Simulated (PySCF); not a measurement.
# Two runs on C3H5F3O

System: C3H5F3O (CF3CH(OH)CH3).
Method of run 1: GIAO PBE/pcSseg-1 NMR shielding, non-relativistic, gas phase (PySCF 2.14.0).

The geometry comes from this level: PBE0-D3(BJ)/def2-SVP. Text and figures count atoms from 1; the logs count them from 0 in places.

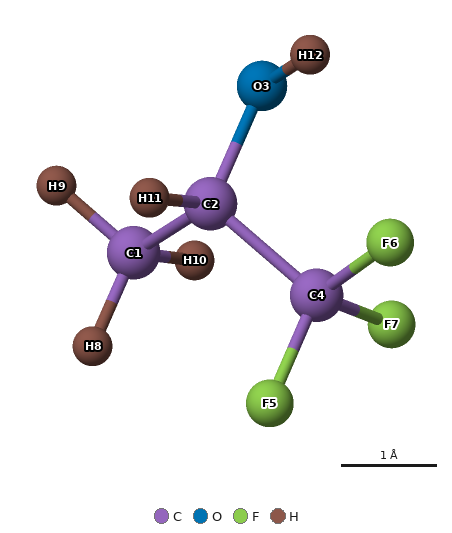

The structure (ball-and-stick view, seen at a tilt; atoms are numbered from 1 in the order of the input). Bond lengths as drawn: C–C 1.51 to 1.52 Å, C–F 1.33 to 1.34 Å, C–H 1.10 to 1.11 Å, C–O 1.40 Å and H–O 0.96 Å.

The input, run 1:
```
{"job": {"kind": "nmr", "xc": "PBE", "basis": "pcSseg-1", "pop": false}, "charge": 0, "multiplicity": 1}
C      1.347641    -0.004565    -0.400064
C     -0.120200     0.341936    -0.311146
O     -0.251810     1.578348     0.323573
C     -0.904491    -0.716874     0.454252
F     -0.939609    -1.870542    -0.217465
F     -2.173357    -0.307108     0.624686
F     -0.400091    -0.959811     1.661270
H      1.493537    -0.981066    -0.881397
H      1.867167     0.764555    -0.986733
H      1.784161    -0.029388     0.608235
H     -0.565542     0.347490    -1.326966
H     -1.189154     1.798918     0.367078
```

The first line tells a small driver script what to run in PySCF; the rest is the geometry in Å.

Hardware: 1 CPU thread, shared host.

Output (run 1):
```
coarse grid: 10704 points
cycle   1  E = -491.2485864904  dE =  9.798e-01  |g| = 1.098e+00  |ddm| = 2.932e+00
cycle   2  E = -490.6915030193  dE =  5.571e-01  |g| = 2.128e+00  |ddm| = 2.106e+00
cycle   3  E = -491.4463798022  dE = -7.549e-01  |g| = 1.558e-01  |ddm| = 1.564e+00
cycle   4  E = -491.4502091826  dE = -3.829e-03  |g| = 9.045e-02  |ddm| = 1.891e-01
cycle   5  E = -491.4517905421  dE = -1.581e-03  |g| = 1.933e-02  |ddm| = 6.465e-02
cycle   6  E = -491.4518495569  dE = -5.901e-05  |g| = 7.442e-03  |ddm| = 1.603e-02
cycle   7  E = -491.4518589193  dE = -9.362e-06  |g| = 1.767e-03  |ddm| = 5.965e-03
final grid: 106504 points
cycle   8  E = -491.5469055610  dE = -4.202e-05  |g| = 1.748e-02  |ddm| = 3.248e-02
cycle   9  E = -491.5467690341  dE =  1.365e-04  |g| = 3.262e-02  |ddm| = 3.151e-02
cycle  10  E = -491.5469630629  dE = -1.940e-04  |g| = 1.951e-03  |ddm| = 2.065e-02
cycle  11  E = -491.5469638257  dE = -7.629e-07  |g| = 4.943e-04  |ddm| = 1.803e-03
cycle  12  E = -491.5469638709  dE = -4.513e-08  |g| = 1.235e-04  |ddm| = 3.795e-04
cycle  13  E = -491.5469638730  dE = -2.163e-09  |g| = 3.236e-05  |ddm| = 9.264e-05
cycle  14  E = -491.5469638732  dE = -1.735e-10  |g| = 8.502e-06  |ddm| = 2.944e-05
converged SCF energy = -491.5469638732

GIAO shielding tensors (ppm)
atom      isotropic    diamagn.    paramagn.     s11        s22        s33       span
  0 C      164.070     246.709     -82.638    150.001    159.233    182.977     32.976
  1 C      107.624     246.039    -138.416     92.026     97.706    133.139     41.113
  2 O      286.685     387.063    -100.378    246.639    269.346    344.069     97.430
  3 C       43.721     244.991    -201.269     39.146     43.036     48.982      9.836
  4 F      257.057     473.806    -216.749    175.854    265.090    330.227    154.373
  5 F      257.433     473.531    -216.097    169.284    263.011    340.005    170.721
  6 F      269.648     473.983    -204.335    190.790    285.304    332.850    142.060
  7 H       30.061      28.986       1.075     25.532     28.789     35.862     10.330
  8 H       29.842      28.236       1.606     25.992     27.351     36.183     10.191
  9 H       29.837      29.041       0.796     26.110     28.861     34.540      8.431
 10 H       27.239      30.399      -3.161     24.609     26.354     30.752      6.143
 11 H       30.287      31.779      -1.493     20.700     28.061     42.099     21.398
```

For run 2 the input was changed thus:
```diff
-"xc": "PBE"
+"xc": "KT3"
```

What does this change do to the results?

The total energies belong to different methods, so their difference says nothing on which is more stable or more accurate. The HOMO goes from −6.81 to −7.01 eV. The LUMO goes from 0.35 to 0.18 eV. Of all shieldings, the largest change is that of C4, by +10.1 ppm. The functional changes from PBE to KT3. The number of SCF iterations is the same.

Output (run 2):
```
coarse grid: 10704 points
cycle   1  E = -497.9886765909  dE =  1.037e+00  |g| = 1.280e+00  |ddm| = 2.920e+00
cycle   2  E = -497.3384575146  dE =  6.502e-01  |g| = 2.348e+00  |ddm| = 2.320e+00
cycle   3  E = -498.2484809046  dE = -9.100e-01  |g| = 1.689e-01  |ddm| = 1.720e+00
cycle   4  E = -498.2533005991  dE = -4.820e-03  |g| = 9.252e-02  |ddm| = 2.173e-01
cycle   5  E = -498.2549614844  dE = -1.661e-03  |g| = 2.415e-02  |ddm| = 7.257e-02
cycle   6  E = -498.2550602203  dE = -9.874e-05  |g| = 6.923e-03  |ddm| = 1.937e-02
cycle   7  E = -498.2550683716  dE = -8.151e-06  |g| = 1.999e-03  |ddm| = 6.262e-03
final grid: 106504 points
cycle   8  E = -498.4084125165  dE = -2.037e-04  |g| = 4.008e-02  |ddm| = 5.916e-02
cycle   9  E = -498.4079805357  dE =  4.320e-04  |g| = 6.636e-02  |ddm| = 5.969e-02
cycle  10  E = -498.4086367752  dE = -6.562e-04  |g| = 2.901e-03  |ddm| = 3.961e-02
cycle  11  E = -498.4086385047  dE = -1.729e-06  |g| = 5.492e-04  |ddm| = 2.777e-03
cycle  12  E = -498.4086385408  dE = -3.614e-08  |g| = 2.846e-04  |ddm| = 4.706e-04
cycle  13  E = -498.4086385544  dE = -1.360e-08  |g| = 4.502e-05  |ddm| = 2.326e-04
cycle  14  E = -498.4086385548  dE = -3.503e-10  |g| = 1.513e-05  |ddm| = 4.046e-05
converged SCF energy = -498.4086385548

GIAO shielding tensors (ppm)
atom      isotropic    diamagn.    paramagn.     s11        s22        s33       span
  0 C      166.291     246.626     -80.335    153.227    161.523    184.121     30.894
  1 C      112.923     246.365    -133.441     98.222    103.422    137.125     38.903
  2 O      283.750     387.370    -103.621    245.776    267.317    338.157     92.381
  3 C       53.870     245.725    -191.855     49.641     53.621     58.348      8.707
  4 F      263.466     474.880    -211.414    182.901    267.218    340.279    157.377
  5 F      263.808     474.574    -210.766    176.692    265.824    348.908    172.216
  6 F      275.347     475.059    -199.712    196.760    286.160    343.123    146.363
  7 H       30.158      29.150       1.008     25.689     28.902     35.881     10.192
  8 H       29.975      28.332       1.644     26.156     27.506     36.265     10.109
  9 H       29.964      29.222       0.741     26.246     28.981     34.664      8.418
 10 H       27.454      30.635      -3.181     24.875     26.496     30.991      6.116
 11 H       30.379      31.868      -1.489     20.934     28.203     42.000     21.066
```

The two runs side by side:

```tsv
quantity	run 1	run 2
outcome	converged	converged
total energy (hartree)	−491.546964	−498.408639
HOMO (eV)	−6.81	−7.01
LUMO (eV)	0.35	0.18
dipole moment (D)	1.43	1.44
shielding of C1 (ppm)	164.1	166.3
shielding of C2 (ppm)	107.6	112.9
shielding of O3 (ppm)	286.7	283.7
shielding of C4 (ppm)	43.7	53.9
shielding of F5 (ppm)	257.1	263.5
shielding of F6 (ppm)	257.4	263.8
shielding of F7 (ppm)	269.6	275.3
SCF iterations	14	14
basis functions	144	144
wall time (shared host)	20 s	20 s
```
